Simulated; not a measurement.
Single-point calculation, with input and output: CH₃BClFO

System: CH₃BClFO, SMILES OC(F)BCl.
Method: PBE/def2-SVP, RKS.

The geometry was optimised with PBE0/def2-SVP.

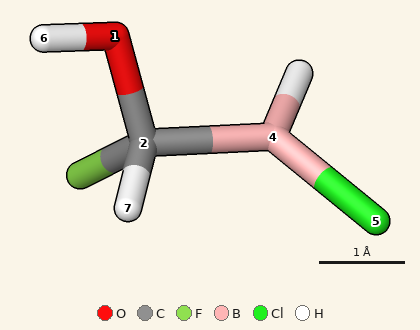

**Figure 1.** The structure as given in the input (stick view, seen at a tilt; atoms are numbered from 1 in the order of the input). Bond lengths as drawn: B–C 1.59 Å, B–Cl 1.74 Å, B–H 1.20 Å, C–F 1.39 Å, C–H 1.11 Å, C–O 1.37 Å and H–O 0.96 Å.

Input file:
```yaml
basis:
  gaussian: {orbitals: def2-SVP}
crystal:
  periodic: [false, false, false]
  atoms:
    - {symbol: O, position_ang: [-0.052771, 0.356379, 1.386788]}
    - {symbol: C, position_ang: [0.464338, 0.063438, 0.150096]}
    - {symbol: F, position_ang: [1.304902, -1.042781, 0.208966]}
    - {symbol: B, position_ang: [-0.762589, -0.351360, -0.774172]}
    - {symbol: Cl, position_ang: [-1.110994, 0.535444, -2.229647]}
    - {symbol: H, position_ang: [0.622439, 0.779306, 1.930654]}
    - {symbol: H, position_ang: [1.082913, 0.889160, -0.251488]}
    - {symbol: H, position_ang: [-1.456138, -1.286586, -0.477197]}
hamiltonian: {xc: pbe}
```

Machine: 1 thread of Arm Neoverse V2, 112 GiB of memory available, shared host.

Launch command:
```bash
dft run input.yaml --threads 1 --pin off --max-ram 3480MiB --events-out events.jsonl --progress --plain --runs-dir runs
```

What the program printed:
```
Functional definition: PBE
  name "PBE"
  parameter kappa = 0.804
  parameter beta = 0.06672455060314922
  exchange = pbe_x(kappa = kappa, mu = beta*pi^2/3)
  correlation = pbe_c(beta = beta)
972 factors; their error is unknown
mean field evaluation 1: about -19022.8709 eV, gradient 4.9e1 eV
mean field evaluation 2: about -19011.3612 eV, gradient 8.9e1 eV
mean field evaluation 4: about -19027.8524 eV, gradient 6.9e0 eV
mean field evaluation 8: about -19027.9556 eV, gradient 2.1e-1 eV
mean field evaluation 16: about -19027.9065 eV, gradient 4.7e-5 eV
mean field -19027.90647199 eV, -699.2626652673 hartree, gradient 4.7e-5 eV, S^2 0.000000; 0 other end points of the search recorded, 0 dependent functions left out
reference -19027.90649926 eV, -699.2626662696 hartree; 24, 24 occupied and 65, 65 virtual orbitals, 972 factors
Total energy: -19027.90649926 eV, -699.2626662696 hartree
```

Key numbers:

```tsv
quantity	value
outcome	converged
total energy	−699.262666 hartree
basis functions	89
SCF solution under orbital rotations	stable
wall time	2.1 s
peak memory	0.11 GiB
```
